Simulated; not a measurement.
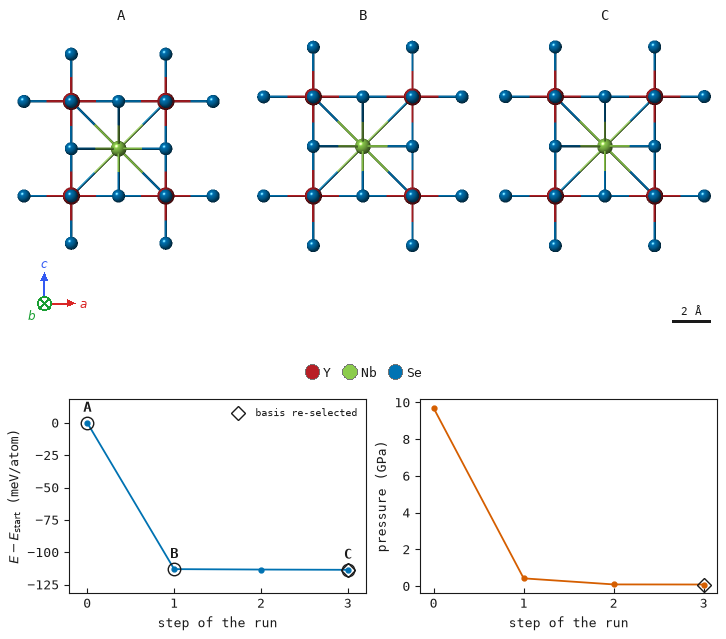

Frames of a relaxation of a crystal of YNbSe$_{3}$ (a generated structure, set up in Pm-3m) (coarse preliminary run), marked on the history of the run. Style: ball-and-stick. Shown: the cell of the calculation, along the b axis.

Theory: DFT PBE, scalar-relativistic, plane waves, PAW. Set-up: plane-wave cutoff 420 eV; k-point mesh 4 × 4 × 4; occupations gaussian; smearing width 0.1 eV; collinear spin; cell and atoms relaxed; force threshold 0.04 eV/Å; at most 70 steps.

### What happens along the run?

Over 2 accepted moves (3 points after the start) the energy falls by 114 meV per atom. All forces vanish by symmetry, so only the cell relaxes. The pressure goes from 9.69 to 0.09 GPa. At 1 point the geometry stayed and the basis and grid were re-selected for the new cell (energy shift of 0.2 meV per atom at most each time). No atom moves by more than 0.005 Å relative to the cell. Cell: a = b = c 5.080 → 5.340 Å (+5.1 %). Volume +16.2 %. Near-neighbour distances that change, for instance: Nb–Se 3.592 → 3.776 Å, Se–Y 2.540 → 2.670 Å. The space group stays Pm-3m (No. 221). Energy changes below include the shifts from bases selected anew. From step 0 to 1: volume +15.3 %, energy −113 meV per atom. From step 1 to 3: volume +0.7 %, energy −0.5 meV per atom.

Timing: the PBE cell relaxation behind this (5 atoms in its input) took 41 s (wall time) on one thread of Arm Neoverse V1, with a peak memory of 0.49 GiB. Command: `dft run input.yaml --threads 1 --pin off --max-ram 2048MiB --backend cpu --events-out ev --progress --plain --runs-dir out`. The host was shared, so the time is rough. The program was a development build.
